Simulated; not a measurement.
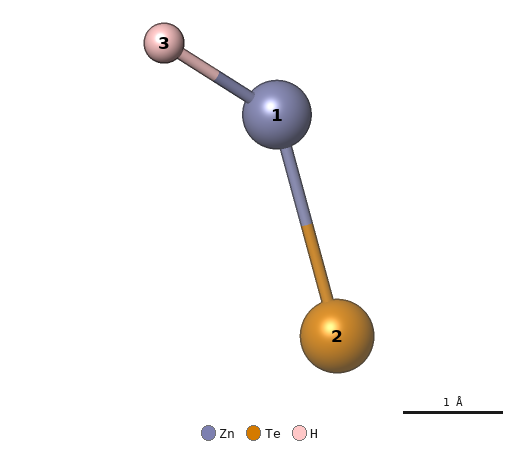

Simulated data, not a measurement (program: the program).

Orthographic view. Depth is shown by fading: the farther an atom, the more it takes the colour of the background. Charge 0, doublet. Geometry: atoms displaced at random (about 0.03 Å) from a stationary point of GFN2-xTB.

List all interatomic distances (Å) as a matrix.

| atom | Zn1 | Te2 | H3 |
| --- | --- | --- | --- |
| Zn1 | 0.00 |  |  |
| Te2 | 2.36 | 0.00 |  |
| H3 | 1.50 | 3.60 | 0.00 |

Cost: the PBE0-D4/def2-TZVPP run behind this (3 atoms in its input) took 8.5 s on 4 threads (processor not recorded). The program was a development build.
